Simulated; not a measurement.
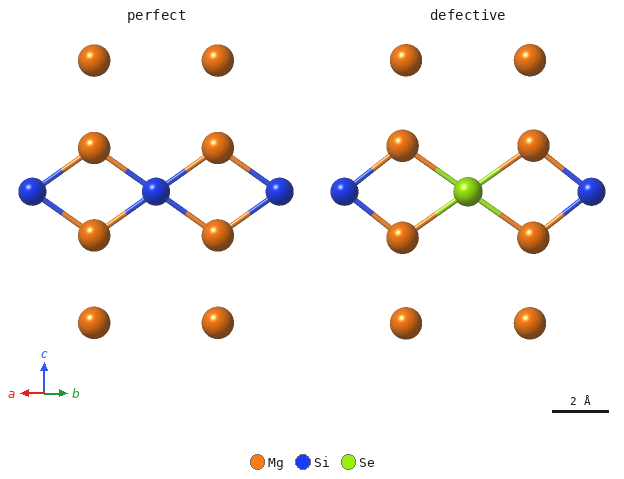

Left: perfect Mg2Si. Right: the same region with one point defect, after relaxing the atoms in a supercell of 96 sites. The picture is a ball-and-stick view of the atoms within 5.4 Å of one point, in a slice 4.2 Å thick across the line of sight, seen along [110].

These are results of DFT, PBEsol, PAW, plane waves, not measurements. (plane-wave cutoff 420 eV; k-point mesh 1 × 1 × 1; mesh shifted by (0.25, 0.25, 0.25); collinear spin) Fermi-Dirac smearing of 0.01 eV. The axes drawn are those of the host's conventional cell.

What kind of defect was made?

A silicon atom is replaced by selenium.

The charge state of the cell is 0.

What does the relaxation do around it?

In the host the Si atom has 8 Mg at 2.74 Å; the Se atom ends with 8 Mg at 2.87 to 2.90 Å. Of the host's atoms, a magnesium atom moves furthest from its site, by 0.16 Å. The cell ends without a net magnetic moment.

Cost: the PBEsol relaxation behind this (96 atoms in its input) needed 7.4 s on one NVIDIA GB200 GPU, with 8 threads of Arm Neoverse V2. The machine was shared, and the program was a development build.
